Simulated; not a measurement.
# The potential across YI₃ bilayer

YI₃ bilayer between vacuum on both sides (PBE-D3(BJ), 6 × 6 k-points in the plane). The curve is the electrostatic potential energy of an electron, averaged over planes parallel to the surface; zero is the valence edge.

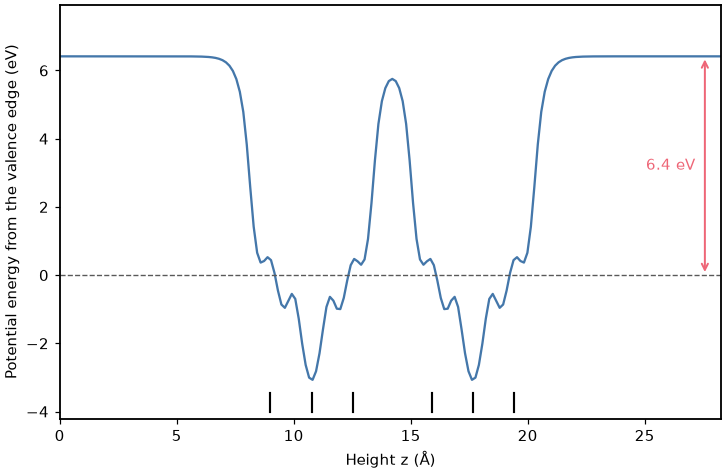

Away from the layers the potential is flat, and its height above the valence edge is the ionisation energy: 6.4 eV on both faces. The ticks at the foot mark the six atomic layers, 10.4 Å from the first to the last. Near the atoms the curve depends on how their cores are smoothed; only its flat parts count here. PBE puts the valence edge too high as a rule, so measured ionisation energies tend to be larger. The sheet is a model: the run doesn't tell whether it can be made.

Values given without a source come from calculations.

The run (SCF, bands and DOS, PBE-D3(BJ), YI3, 16 atoms, k-mesh 6×6×1, cutoff 420 eV) took 3.5 min on 4 threads of Intel Xeon Platinum 8259CL at 2.50GHz (Skylake/Cascade Lake), shared host.
